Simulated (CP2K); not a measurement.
# CH4FSSi (SMILES CS[SiH]F) at AM1

Aim: the vertical ionisation energy of CH4FSSi at AM1, from 2 runs. 

The calculation is run with CP2K 2026.2.

4 further runs of the same task are left out: 4 set aside as unsound or not needed.

### 1 The molecule

CH4FSSi has 8 atoms, charge 0, and is taken as a doublet. SMILES: `CS[SiH]F`. Geometry: relaxed at GFN2-xTB. This is one conformer, not always the lowest.

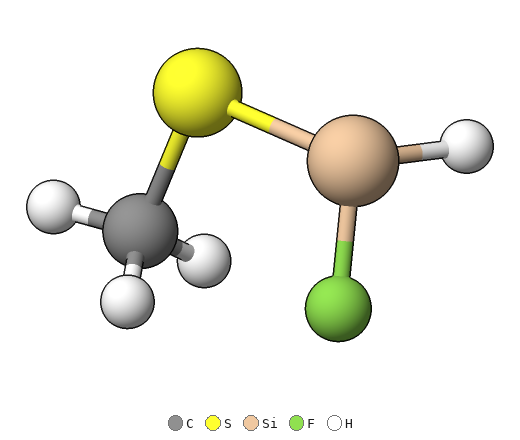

Viewed from a chosen angle; carbon grey, sulfur yellow, silicon light orange, fluorine green, hydrogen white.

### 2 A single-point energy at AM1

Contents of molecule.xyz:

```xyz
8

C      1.081950     0.576750    -0.193330
S      0.037420     0.509220     1.297510
Si    -1.712380    -0.498430     0.556430
F     -1.589900    -0.455520    -1.064020
H      1.417560    -0.423850    -0.446980
H      0.524000     1.012530    -1.014820
H      1.929400     1.205060     0.058870
H     -1.688050    -1.925760     0.806340
```

Contents of mol.inp:

```
&global
 project_name mol
 run_type ENERGY
 print_level MEDIUM
&end

&force_eval
 method QUICKSTEP
 &dft
  charge 0
  multiplicity 2
  uks T
  &qs
   method AM1
   eps_default 1.0E-10
   &se
    &coulomb
     cutoff [angstrom] 50
     rc_range [angstrom] 0
    &end
    &exchange
     cutoff [angstrom] 50
     rc_range [angstrom] 0
    &end
   &end
  &end
  &poisson
   periodic NONE
   poisson_solver ANALYTIC
  &end
  &scf
   scf_guess ATOMIC
   eps_scf 1.0E-06
   max_scf 150
   added_mos 4
   &diagonalization
    algorithm STANDARD
   &end
   &mixing
    method DIRECT_P_MIXING
    alpha 0.4
   &end
  &end
  &print
   &moments
    periodic F
    reference COM
    max_moment 1
   &end
   &mo ON
    energies T
    occupation_numbers T
    ndigits 6
    &each
     qs_scf 0
    &end
    add_last NUMERIC
   &end
   &hirshfeld OFF
   &end
  &end
 &end
 &subsys
  &cell
   abc [angstrom] 13.6 13.1 12.4
   periodic NONE
  &end
  &topology
   coord_file_name molecule.xyz
   coord_file_format XYZ
   &center_coordinates
   &end
  &end
 &end
&end
```

The run is started by

```bash
OMP_NUM_THREADS=1 cp2k.psmp mol.inp > mol.out
```

The log of the run:

```text
CP2K| version string:                                       CP2K version 2026.2
[...]
 GLOBAL| Method name                                                        CP2K
[...]
 GLOBAL| Run type                                                         ENERGY
[...]
                             - Atoms:                                          8
[...]
                             - Spherical basis functions:                     20
[...]
 Number of electrons:                                                         13
[...]
     1 P_Mix/Diag. 0.40E+00    0.0     0.39758854       -30.4783888358 -3.05E+01
[...]
    36 DIIS/Diag.  0.12E-06    0.0     0.00000077       -34.8168721272  8.95E-13
  *** SCF run converged in    36 steps ***
  Core-core repulsion energy [eV]:                           1394.76954017689968
  Core Hamiltonian energy [eV]:                             -1552.66278690325521
  Two-electron integral energy [eV]:                        -1579.04405082225458
  Electronic energy [eV]:                                   -2342.18481231438227
  Total energy [eV]:                                         -947.41527213748282
  Atomic reference energy [eV]:                               944.27269575028185
  Heat of formation [kcal/mol]:                               -72.46953883419141
[...]
 SE_DIPOLE| Moment [Debye]          0.71812861       0.35068294       0.73972908
 SE_DIPOLE| Derivative [a.u.]       0.00000000       0.00000000       0.00000000
 ENERGY| Total FORCE_EVAL ( QS ) energy [hartree]            -34.816872127185590
[...]
```

Wall time 1.1 s (1 thread of Intel Xeon Platinum 8488C (Sapphire Rapids), shared host); peak memory 0.19 GiB.

### 3 The singlet cation

molecule.xyz is that of step 2.

Contents of molecule.inp:

```
&FORCE_EVAL
 METHOD QS
 &DFT
  CHARGE 1
  ! Quickstep
  &QS
   METHOD AM1
   EPS_DEFAULT 1.0E-10
   &SE
    &COULOMB
     CUTOFF [angstrom] 50
     RC_RANGE [angstrom] 0
    &END COULOMB
    &EXCHANGE
     CUTOFF [angstrom] 50
     RC_RANGE [angstrom] 0
    &END EXCHANGE
   &END SE
  &END QS
  &POISSON
   PERIODIC NONE
   POISSON_SOLVER ANALYTIC
  &END POISSON
  ! SCF settings
  &SCF
   SCF_GUESS ATOMIC
   EPS_SCF 1.0E-06
   MAX_SCF 40
   &OT
    MINIMIZER CG
    PRECONDITIONER FULL_ALL
   &END OT
   &OUTER_SCF
    EPS_SCF 1.0E-06
    MAX_SCF 10
   &END OUTER_SCF
  &END SCF
  ! extra output
  &PRINT
   &MOMENTS
    PERIODIC F
    REFERENCE COM
    MAX_MOMENT 1
   &END MOMENTS
   &MO_CUBES
    NLUMO 3
    NHOMO -1
    WRITE_CUBE F
   &END MO_CUBES
   &HIRSHFELD OFF
   &END HIRSHFELD
  &END PRINT
 &END DFT
 ! atoms, cell and kinds
 &SUBSYS
  &CELL
   ABC 13.6 13.1 12.4
   PERIODIC NONE
  &END CELL
  &TOPOLOGY
   COORD_FILE_NAME molecule.xyz
   COORD_FILE_FORMAT XYZ
   &CENTER_COORDINATES
   &END CENTER_COORDINATES
  &END TOPOLOGY
 &END SUBSYS
&END FORCE_EVAL

&GLOBAL
 PROJECT_NAME molecule
 RUN_TYPE ENERGY
 PRINT_LEVEL MEDIUM
&END GLOBAL
```

The run is started by

```bash
OMP_NUM_THREADS=1 cp2k.psmp molecule.inp > molecule.out
```

The log of the run:

```text
CP2K| version string:                                       CP2K version 2026.2
[...]
 GLOBAL| Method name                                                        CP2K
[...]
 GLOBAL| Run type                                                         ENERGY
[...]
                             - Atoms:                                          8
[...]
                             - Spherical basis functions:                     20
[...]
 Number of electrons:                                                         24
[...]
     1 OT CG       0.15E+00    0.0     0.44980005       -29.8925083657 -2.99E+01
[...]
     7 OT CG       0.39E+00    0.0     0.00000096       -34.4931406190 -6.90E-10
  *** SCF run converged in     7 steps ***
  Core-core repulsion energy [eV]:                           1394.76954017689968
  Core Hamiltonian energy [eV]:                             -1518.51857871033803
  Two-electron integral energy [eV]:                        -1629.71410253483214
  Electronic energy [eV]:                                   -2333.37562997775422
  Total energy [eV]:                                         -938.60608980085419
  Atomic reference energy [eV]:                               944.27269575028185
  Heat of formation [kcal/mol]:                               130.67504789465977
[...]
 SE_DIPOLE| Moment [Debye]          3.15692895       0.72274430      -0.91411086
 SE_DIPOLE| Derivative [a.u.]       0.00000000       0.00000000       0.00000000
 *** WARNING in qs_scf_post_se.F:140 :: Printing of MO cube files not ***
 *** implemented for Semi-Empirical method.                           ***
 ENERGY| Total FORCE_EVAL ( QS ) energy [hartree]            -34.493140618965874
[...]
```

Run time: 1.6 s. Hardware: 1 thread of Intel Xeon Platinum 8488C (Sapphire Rapids), shared host; peak memory 0.19 GiB.

### 4 Results

At AM1:

| quantity | value |
| --- | --- |
| doublet CH4FSSi: total energy | -34.81687 Eh |
| doublet CH4FSSi: dipole moment | 1.09 D |
| doublet CH4FSSi: HOMO energy (highest over α and β) | -8.94 eV |
| doublet CH4FSSi: LUMO energy (lowest over α and β) | -1.37 eV |
| doublet CH4FSSi: heat of formation | -72.5 kcal/mol |
| singlet cation: total energy | -34.49314 Eh |
| singlet cation: heat of formation | 130.7 kcal/mol |
| vertical ionisation energy (to the singlet cation) | 8.809 eV |

What this shows: Removing an electron at fixed nuclei costs 8.81 eV (850 kJ/mol). Only the singlet of the ionised species was computed; a triplet could lie lower.
